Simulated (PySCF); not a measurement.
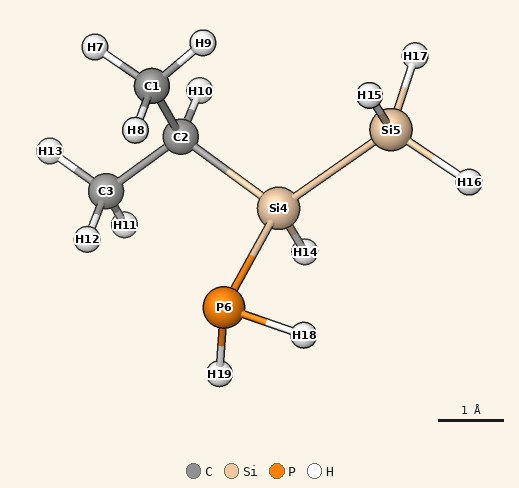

Figure 1. The input geometry (ball-and-stick view, seen at a tilt; atoms are numbered from 1 in the order of the input). Bond lengths as drawn: C–C 1.52 Å, C–H 1.09 Å, C–Si 1.92 Å, H–P 1.38 Å, H–Si 1.46 to 1.48 Å, P–Si 2.26 Å and Si–Si 2.33 Å.

# Run report: C₃H₁₃PSi₂, NMR shielding calculation

- system: C₃H₁₃PSi₂
- method: GIAO PBE/cc-pVDZ NMR shielding, non-relativistic, gas phase (PySCF 2.14.0)

The geometry comes from this level: GFN2-xTB. It belongs to a series of runs on one base structure; here: PBE/cc-pVDZ; level_shift 0.2. Figures and captions count atoms from 1; the log counts them from 0 in places.

The input:
```
{"job": {"kind": "nmr", "xc": "PBE", "basis": "cc-pVDZ", "pop": false, "scf": {"level_shift": 0.2}}, "charge": 0, "multiplicity": 1}
C     -1.130481     1.457803     0.118278
C     -0.995602     0.057090    -0.469346
C     -2.096315    -0.847616     0.073545
Si     0.743656    -0.662535    -0.070248
Si     2.462052     0.753826    -0.746307
P      0.712921    -0.941695     2.172062
H     -2.124915     1.863177    -0.065797
H     -0.973758     1.426710     1.196596
H     -0.400083     2.137271    -0.318150
H     -1.111182     0.126200    -1.556027
H     -2.050333    -1.834388    -0.383283
H     -1.986140    -0.962700     1.152915
H     -3.081311    -0.424802    -0.122669
H      0.811837    -1.987773    -0.729270
H      2.508764     2.002344     0.018830
H      3.778181     0.128334    -0.598187
H      2.325734     1.123995    -2.155705
H      2.082639    -1.096244     2.288321
H      0.514531    -2.309745     2.134982
```

The first line tells a small driver script what to run in PySCF; the rest is the geometry in Å.

Run as:
```bash
OMP_NUM_THREADS=1 python <driver script> task.json out
```

Log:
```
final grid: 139240 points
cycle   1  E = -1041.7813815614  dE =  7.469e-02  |g| = 3.495e-01  |ddm| = 7.484e+00
cycle   2  E = -1041.7907873957  dE = -9.406e-03  |g| = 3.375e-01  |ddm| = 1.464e+00
cycle   3  E = -1041.8199278500  dE = -2.914e-02  |g| = 7.412e-02  |ddm| = 5.173e-01
cycle   4  E = -1041.8217056550  dE = -1.778e-03  |g| = 2.049e-02  |ddm| = 1.694e-01
cycle   5  E = -1041.8218275852  dE = -1.219e-04  |g| = 3.706e-03  |ddm| = 4.223e-02
cycle   6  E = -1041.8218319342  dE = -4.349e-06  |g| = 1.662e-03  |ddm| = 1.239e-02
cycle   7  E = -1041.8218326183  dE = -6.841e-07  |g| = 5.736e-04  |ddm| = 3.574e-03
cycle   8  E = -1041.8218327206  dE = -1.023e-07  |g| = 1.315e-04  |ddm| = 1.412e-03
cycle   9  E = -1041.8218327271  dE = -6.488e-09  |g| = 3.425e-05  |ddm| = 3.250e-04
cycle  10  E = -1041.8218327277  dE = -6.223e-10  |g| = 9.912e-06  |ddm| = 1.140e-04
level shift removed, Fock matrix diagonalised once more
converged SCF energy = -1041.8218327277

GIAO shielding tensors (ppm)
atom      isotropic    diamagn.    paramagn.     s11        s22        s33       span
  0 C      173.736     247.136     -73.399    156.452    171.697    193.060     36.608
  1 C      173.336     243.548     -70.212    170.986    172.612    176.410      5.424
  2 C      171.798     246.147     -74.349    154.921    167.579    192.894     37.973
  3 Si     438.284     886.465    -448.181    388.011    436.872    489.968    101.957
  4 Si     506.699     883.811    -377.112    493.411    502.526    524.160     30.750
  5 P      661.701     969.218    -307.517    600.241    661.668    723.194    122.953
  6 H       30.595      29.681       0.914     26.387     27.910     37.488     11.101
  7 H       30.197      32.273      -2.075     25.856     30.920     33.816      7.960
  8 H       30.575      32.409      -1.834     24.997     30.219     36.508     11.511
  9 H       30.031      31.839      -1.808     26.531     27.834     35.730      9.199
 10 H       30.456      30.512      -0.056     25.953     28.217     37.198     11.245
 11 H       30.601      31.761      -1.160     25.623     32.123     34.058      8.434
 12 H       30.466      28.985       1.481     26.219     27.713     37.466     11.247
 13 H       26.713      31.942      -5.230     23.615     24.353     32.170      8.556
 14 H       28.223      30.624      -2.401     24.909     26.715     33.046      8.137
 15 H       28.280      29.689      -1.409     24.590     25.914     34.334      9.744
 16 H       28.171      30.299      -2.129     24.449     25.826     34.236      9.786
 17 H       31.090      30.736       0.354     25.040     28.971     39.258     14.218
 18 H       30.704      30.834      -0.130     24.905     27.686     39.521     14.616
```

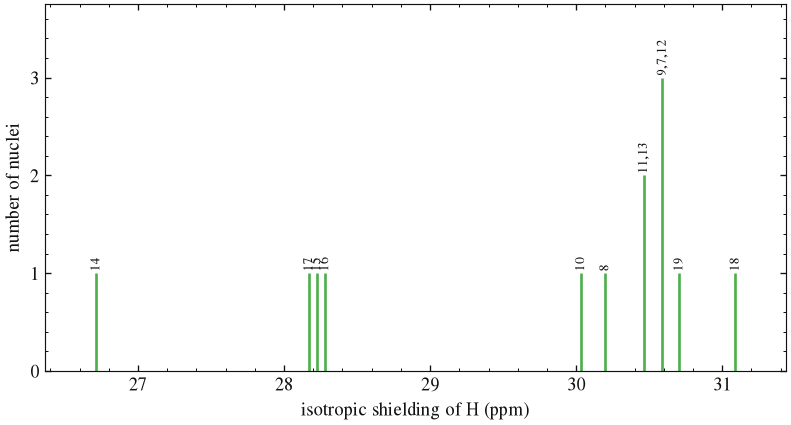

Figure 2. Isotropic shieldings of the hydrogen nuclei in this fixed geometry, labelled by atom number; shielding grows to the right, so chemical shift grows to the left. The least shielded is H14 (26.7 ppm), the most shielded H18 (31.1 ppm).

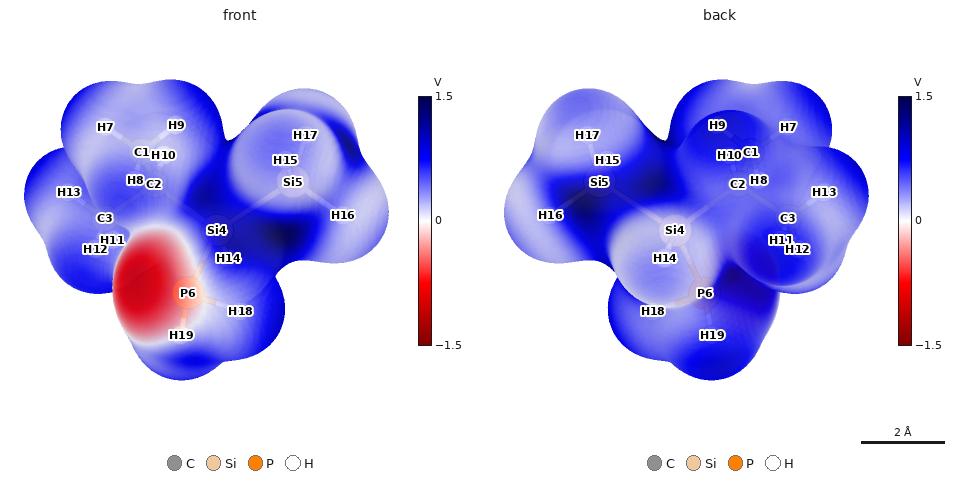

Figure 3. The molecular electrostatic potential painted on the density surface at 0.004 e/bohr³, seen at a tilt and from behind; the colour scale runs from red (negative) to blue (positive). A positive charge is drawn to the negative regions and a negative charge to the positive ones. Its dipole moment is 0.79 D.

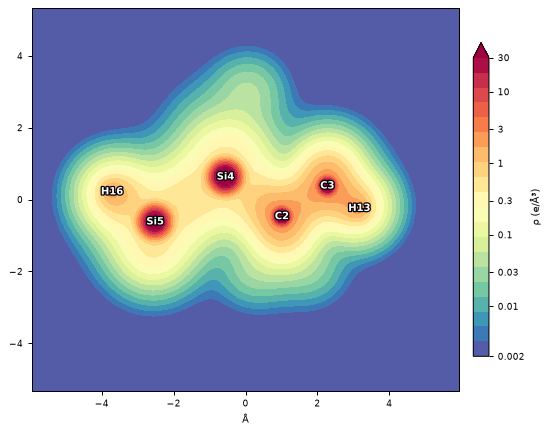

Figure 4. Total electron density on the plane of atoms C3, C2 and Si4. The section cuts through C, Si and H sites. C–C (1.52 Å): ρ at the midpoint is about 1.6 e/Å³. C–Si (1.92 Å): ρ at the midpoint is about 0.87 e/Å³. C–H (1.09 Å): ρ at the midpoint is about 1.9 e/Å³. Si–H (1.46 Å): ρ at the midpoint is about 0.76 e/Å³.

Key numbers:

```tsv
quantity	value
outcome	converged
total energy	−1041.821833 hartree
HOMO	−6.14 eV
LUMO	−0.69 eV
dipole moment	0.79 D
isotropic shielding, C	171.8 to 173.7 ppm
isotropic shielding, Si	438.3 to 506.7 ppm
isotropic shielding, P	661.7 ppm
isotropic shielding, H	26.7 to 31.1 ppm
hardware	1 CPU thread, shared host
wall time	33 s
peak memory	0.65 GiB
```

Notes:

Settings chosen away from the usual ones: PBE/cc-pVDZ; level_shift 0.2.

Hardware: one thread of Arm Neoverse V2. The machine was shared with other jobs.
